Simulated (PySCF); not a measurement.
## Electronic structure of C3H12B2Si (SMILES BCB[SiH](C)C) in real space

The calculation's input:

```
{"job": {"kind": "uv", "xc": "CAM-B3LYP", "basis": "def2-SVPD", "nstates": 8, "ntriplets": 3}, "charge": 0, "multiplicity": 1}
B      2.446319     0.080768    -0.311851
C      1.791746     0.807173     0.914125
B      0.676070    -0.179378     1.422855
Si    -1.129010    -0.177165     0.645159
C     -1.488147     1.320099    -0.489797
C     -1.370712    -1.740812    -0.436871
H      3.403057    -0.577845    -0.171803
H      1.970080     0.179665    -1.376244
H      2.532315     0.999003     1.689862
H      1.350282     1.748850     0.587904
H      0.985892    -0.961171     2.243624
H     -2.243319    -0.195971     1.627085
H     -1.460871     2.253699     0.065483
H     -2.467048     1.248608    -0.954162
H     -0.753629     1.392673    -1.287468
H     -1.298824    -2.643448     0.162688
H     -0.612001    -1.802446    -1.212889
H     -2.340958    -1.745985    -0.923637
```

Command:

```sh
OMP_NUM_THREADS=1 python probes_run.py task.json out
```

Geometry: GFN2-xTB.

These are results of PySCF, CAM-B3LYP/def2-SVPD, SCF density, gas phase, not measurements.

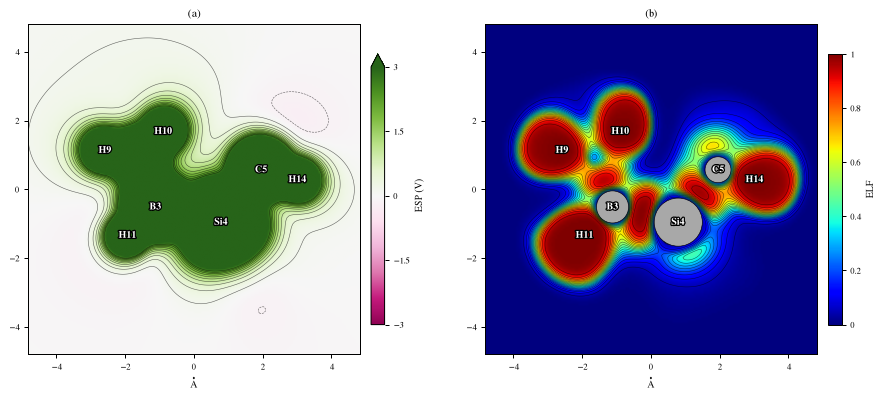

Figure 1. (a) molecular electrostatic potential; (b) ELF on the plane of atoms Si4, C5 and H14. Grey discs cover the atomic cores in the ELF map.

Interpret the plot.

The section cuts through B, Si, C and H sites.
C–Si (1.91 Å): the ELF peaks at about 0.95 between the atoms; a covalent bond.
Si–B (1.97 Å): the ELF peaks at about 1 between the atoms; a covalent bond.
C–H (1.09 Å): the ELF climbs to about 1 towards the hydrogen, as it does in any bond to H; an ordinary covalent bond to hydrogen.
B–H (1.18 Å): the ELF climbs to about 1 towards the hydrogen: an ordinary covalent bond to hydrogen.
The potential has no marked negative region in this plane.

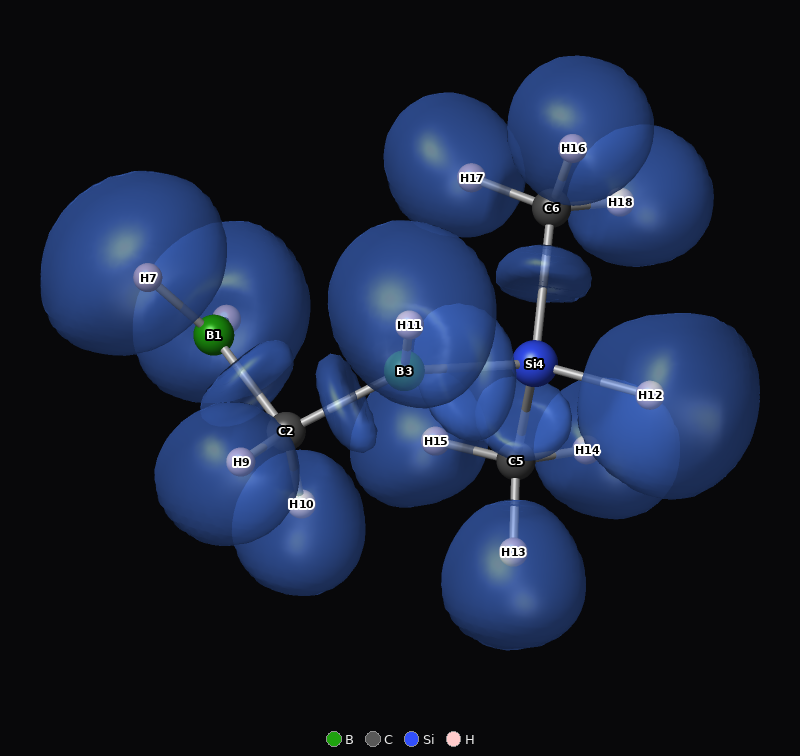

Figure 2. Isosurface of the ELF at 0.85 (blue), seen at a tilt. Only the valence region is drawn (cores and ρ < 0.01 e/Å³ removed).

Where are the electrons localised?

The ELF exceeds this value in two regions between bonded B–C atoms (shared pairs), one region between bonded B–Si atoms (shared pairs), two regions between bonded C–Si atoms (shared pairs) and twelve regions around hydrogen nuclei. Profiles from the grid: C–B (1.57 Å): the ELF peaks at about 0.95 between the atoms: a covalent bond.

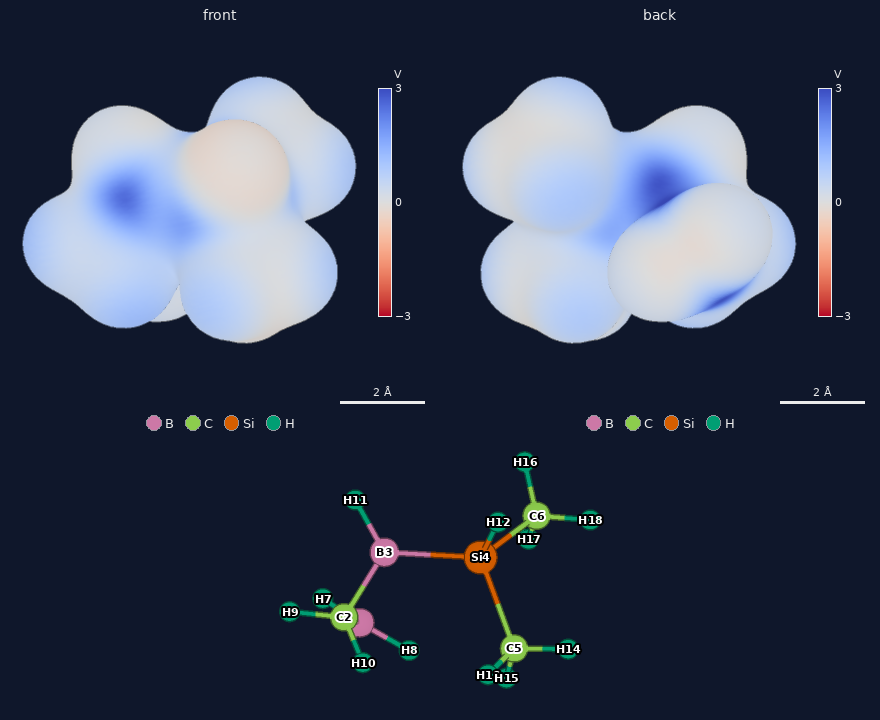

Figure 3. The electrostatic potential painted on the density surface at 0.004 e/bohr³, seen from the front and from behind; the colour scale runs from red (negative) to blue (positive). The bare structure is drawn below in the same view.

Which sites attract a positive test charge, and which a negative one?

A positive charge is drawn to the negative regions and a negative charge to the positive ones. The most negative region (about −0.2 V) lies over H12, the most positive (about +2.8 V) over B1 and B3.

How polar is the molecule by this calculation?

Its dipole moment is 0.73 D.

Time and hardware: the TDDFT CAM-B3LYP/def2-SVPD run behind this (18 atoms in its input) took 55 s of wall time on one thread of Arm Neoverse V2, with a peak memory of 1 GiB. The host was shared, so the time is rough.
